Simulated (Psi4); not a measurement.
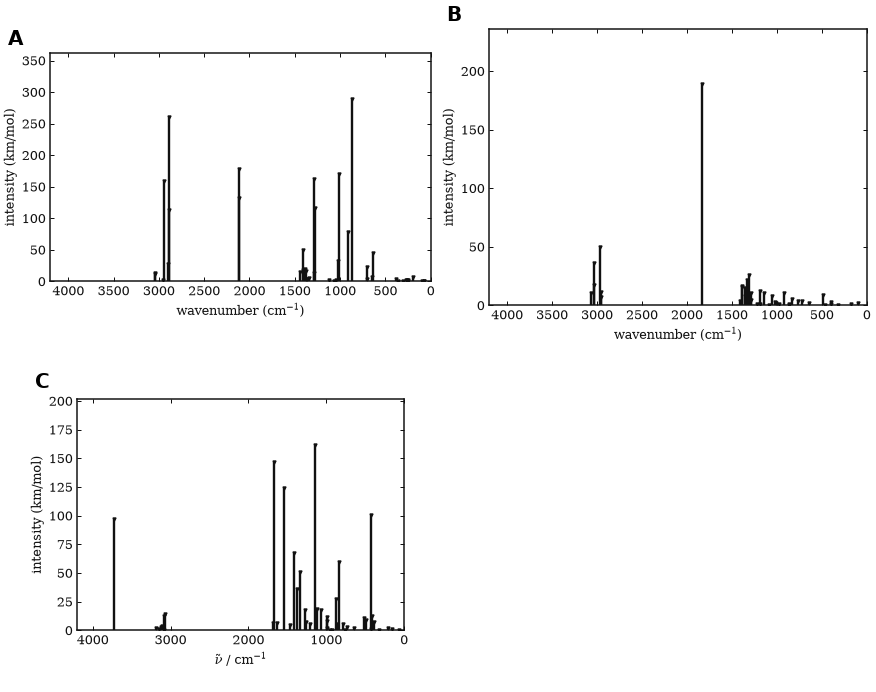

Unscaled harmonic wavenumbers and double-harmonic intensities, SVWN-RPA/def2-SVP in Psi4 1.11, at a geometry relaxed at this level, isolated molecule. Modes within 2 cm⁻¹ of each other count as one line, with their intensities summed.

### Assign the panels.
1. C₆H₁₀O, SMILES O=C1CCCCC1
2. C₈H₈O, SMILES Oc1ccc(C=C)cc1
3. C₄H₁₄N₂Si, SMILES CN(C)[SiH2]N(C)C

A: 3 (most intense lines at 865.2, 2892.1 and 2110.9 cm⁻¹)
B: 1 (most intense lines at 1829.6, 2968.9 and 3031.3 cm⁻¹)
C: 2 (most intense lines at 1141.7, 1676.8 and 1542.0 cm⁻¹)

Limits of at least one run: double-zeta basis; one conformer of a flexible molecule.

Run times: 3 timed runs behind this took 11 to 27 min of wall time each, on one thread of Intel Xeon 6975P-C (Granite Rapids) or Intel Xeon Platinum 8259CL (Skylake/Cascade Lake). Shared hosts.
